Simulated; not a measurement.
# Simulated STM of 1T-SnI2, 2 layers, AA, part 3 of 3

What would an STM show on 1T-SnI2, 2 layers, AA at several biases?

Plane-wave DFT, PBE-D3(BJ), built-in PAW (the session's first sound run).

So far. Step 2 (Relaxation): The lattice constant a goes from 4.590 to 4.468 Å. Step 3 (Band densities for the images): Over the biases and setpoints the corrugation runs from 0.021 to 0.83 Å.

### 5. Varying the input: accuracy = "high"

Level of this step: plane-wave DFT, PBE-D3(BJ), built-in PAW; Tersoff-Hamann images.

Another changed input: it repeats the earlier run that gave the images with accuracy to high; its output block differs too.

input.yaml reads:

```yaml
crystal:
  lattice:
    - [4.4679479249, 0.0, 0.0]
    - [-2.2339739624, 3.8693564057, 0.0]
    - [0.0, 0.0, 27.7511180663]
  atoms:
    - { symbol: I, position: [0.6666666667, 0.3333333333, 0.3062939655] }
    - { symbol: Sn, position: [0.0, 0.0, 0.3739413086] }
    - { symbol: I, position: [0.3333333333, 0.6666666667, 0.4414664047] }
    - { symbol: I, position: [0.6666666667, 0.3333333333, 0.5585335953] }
    - { symbol: Sn, position: [0.0, 0.0, 0.6260586914] }
    - { symbol: I, position: [0.3333333333, 0.6666666667, 0.6937060345] }
kpoints:
  mp_grid: { grid: [18, 18, 1] }
hamiltonian:
  xc: pbe
  dispersion: d3bj
scf:
  occupations: { method: fermi_dirac, width: 0.05 }
  convergence: { dr2_threshold: 1.0e-09 }
  n_extra_bands: 13
efield:
  axis: 3
  dipole_correction: true
  ramp_position: 0.97
  ramp_width: 0.06
output:
  band_densities: [{ e_range: [-1.5, 0] }, { e_range: [0, 1.5] }]
  write_potential: true
  write_density: true
  volumetric_format: npy
accuracy: high
```

Started as:

```sh
$ dft run input.yaml --threads 2 --pin off --max-ram 3072MiB --backend cpu --events-out ev --progress --plain --runs-dir out
```

Numbers of over 12 decimals in the logs are rounded to 6 here.

What it wrote:

```text
[...]
Crystal: 6 atoms, lattice volume = 479.764 Å³
Basis set: ecut = 420 eV, 9435 PW (Γ)
Bands: 61, of which v1, the nominal top of the filled ones, is band 48 counted from 1 (47 counted from 0)
Symmetry: 6 space group operations
k-points: 37 of 324 (time reversal used)
[...]
SCF iter   1: F=—  HF=-42104.724061 eV  |F-HF|=—  |Δ(HF+E_count)|=         —  Δρ=8.28e-4  dr2=1.24e-2  ethr=1.77e-3  p=0.000 e·Å  D=5.73e-14 V/Å  ΔV_dip=-0.00 eV  dr2_dipole=2.81e-10  V_vac-E_F(+/−)=4.88/4.88 eV  ⟨swp⟩=10.6  Hψ=11656  notcnv=0  defer=28
[...]
SCF iter  10: F=-42104.724498 eV  HF=-42104.724498 eV  |F-HF|=8.80e-10  |Δ(HF+E_count)|=   2.01e-9  Δρ=2.84e-7  dr2=5.61e-10  ethr=1.04e-12  p=-0.000 e·Å  D=-8.67e-7 V/Å  ΔV_dip=0.00 eV  dr2_dipole=1.03e-10  V_vac-E_F(+/−)=4.70/4.70 eV  ⟨swp⟩=12.7  Hψ=11042  notcnv=0
SCF 1 converged in 10 iterations: F = -42104.724498 eV  dr2 = 5.61e-10
[...]
SCF converged after 10 iterations
Free energy (F): -42104.724498 eV
[...]
Internal energy: -42104.724498 eV  (E = F + TS)
E sigma→0 (E₀):  -42104.724498 eV
Fermi energy:    0.955591 eV
Dipole field:    D = 0.000008 V/Å  (p = 0.000021 e·Å, saw-weighted, corrected)
Work function:   Φ+ = 4.7021 eV   Φ− = 4.7023 eV
[...]
--- Band table (eV; the first three rows and the last of 37) ---
  k-point 0: bands = [... 44 lower, -1.1899, -1.1899, -0.7808, -0.1681, 1.8503, 1.9983, 2.6865, 2.6865, ... 9 higher]
  k-point 1: bands = [... 44 lower, -1.2484, -1.1683, -0.5997, -0.1408, 1.9657, 2.0868, 2.6969, 2.7177, ... 9 higher]
  k-point 2: bands = [... 44 lower, -1.2424, -1.1447, -0.3507, -0.1200, 2.1853, 2.3124, 2.6618, 2.8022, ... 9 higher]
  k-point 36: bands = [... 44 lower, -1.4754, -1.4754, -0.6000, -0.2637, 2.9675, 2.9675, 3.4571, 3.4571, ... 9 higher]
--- Band densities, each state counted as filled ---
  window                                       electrons  max residual (eV)  cut levels
  e_range: [-1.5, 0]                            2.759259             2.1e-6           0
  e_range: [0, 1.5]                             0.679012             3.1e-4           0
```

It took 57 s on 2 threads of Intel Xeon Platinum 8488C (Sapphire Rapids), shared host; peak memory 1.5 GiB.

Numbers from this step:

| Property | Result |
| --- | --- |
| dipole along the normal | 2.11e-5 e·Å |
| decay constant at +1.5 V | 0.9295 Å⁻¹ |

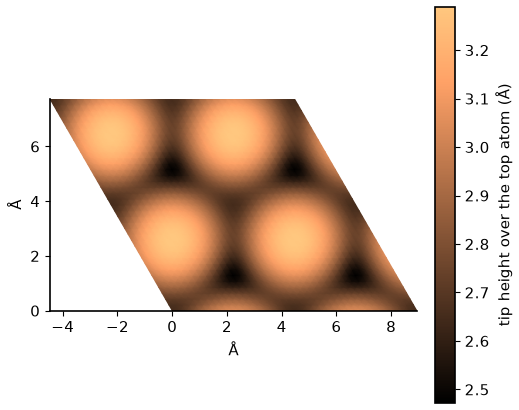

Tip height over the top atom over a1 and a2. Constant current at the density 4.285e-05 e/Å^3, sample bias -1.5 V. The cell is repeated, with its origin at the lower left corner.

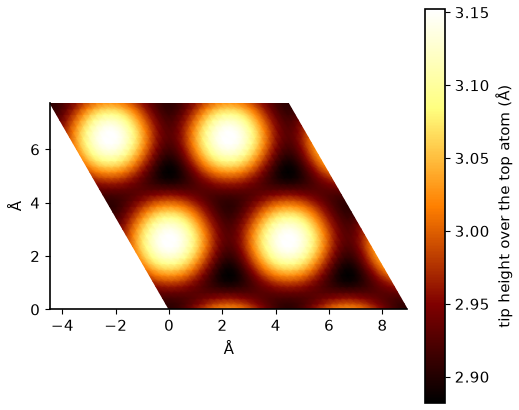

Tip height over the top atom over a1 and a2. Constant current at the density 4.941e-05 e/Å^3, sample bias +1.5 V. The cell is repeated, with its origin at the lower left corner.

```
                                    quantity  this run  earlier run  difference
          ionisation energy, upper face (eV)     5.777        5.777     -1.1e-4
          electron affinity, upper face (eV)     3.807        3.807     -9.7e-5
                      gap on the k-mesh (eV)     1.970        1.970     -9.6e-6
              decay constant at -1.5 V (Å⁻¹)     1.336        1.336     -2.4e-5
corrugation at -1.5 V, setpoint from 3 Å (Å)    0.8264       0.8261      3.0e-4
              decay constant at +1.5 V (Å⁻¹)    0.9295       0.9296     -5.4e-5
corrugation at +1.5 V, setpoint from 3 Å (Å)    0.2757       0.2735      0.0021
```

Nothing in the table moves by 0.01 in its unit.

### 6. Summary of results

```json
{"ionisation energy, upper face": "5.78 eV", "filled states, sample bias -1.5 V, setpoint the mean density at 3 Å": "corrugation 0.83 Å, highest over I", "filled states, sample bias -1.5 V, setpoint the mean density at 4.5 Å": "corrugation 0.33 Å, highest over I", "filled states, sample bias -2.5 V, setpoint the mean density at 3 Å": "corrugation 0.75 Å, highest over I", "filled states, sample bias -2.5 V, setpoint the mean density at 4.5 Å": "corrugation 0.35 Å, highest over I", "empty states, sample bias +1 V, setpoint the mean density at 3 Å": "corrugation 0.20 Å, highest over Sn", "empty states, sample bias +1 V, setpoint the mean density at 4.5 Å": "corrugation 0.021 Å, highest over Sn", "empty states, sample bias +1.5 V, setpoint the mean density at 3 Å": "corrugation 0.27 Å, highest over I", "empty states, sample bias +1.5 V, setpoint the mean density at 4.5 Å": "corrugation 0.10 Å, highest over I", "empty states, sample bias +2.5 V, setpoint the mean density at 3 Å": "corrugation 0.61 Å, highest over I", "empty states, sample bias +2.5 V, setpoint the mean density at 4.5 Å": "corrugation 0.24 Å, highest over I"}
```

The bright spots lie over I in the filled states and over Sn or, by bias and height, over I in the empty states, with corrugations from 0.021 to 0.83 Å. Atoms moved by up to 1.9 Å in the relaxation, so the end structure is to be read from its coordinates and not from the name. Between 3 and 5 Å the density falls as exp(−2κz) with κ from 0.93 to 1.41 Å⁻¹, so the current drops by a factor of 6.4 to 17 per ångström. Biases count from the Fermi level of the run, which lies in the gap, so windows that don't reach a band edge give no image. The Tersoff-Hamann model takes an s-wave tip and leaves out forces between tip and sample. Spin-orbit coupling is left out, which matters for the bands of elements this heavy.

[Logs are printed without paths, hosts, clocks, repeated set-up lines and the standing remarks that a program may print on its own settings, such as how far it seeks lower states.]

[Hosts, paths, dates, database ids (printed as entryN), source tags and the programs' standing remarks are cut or masked in the printed files.]
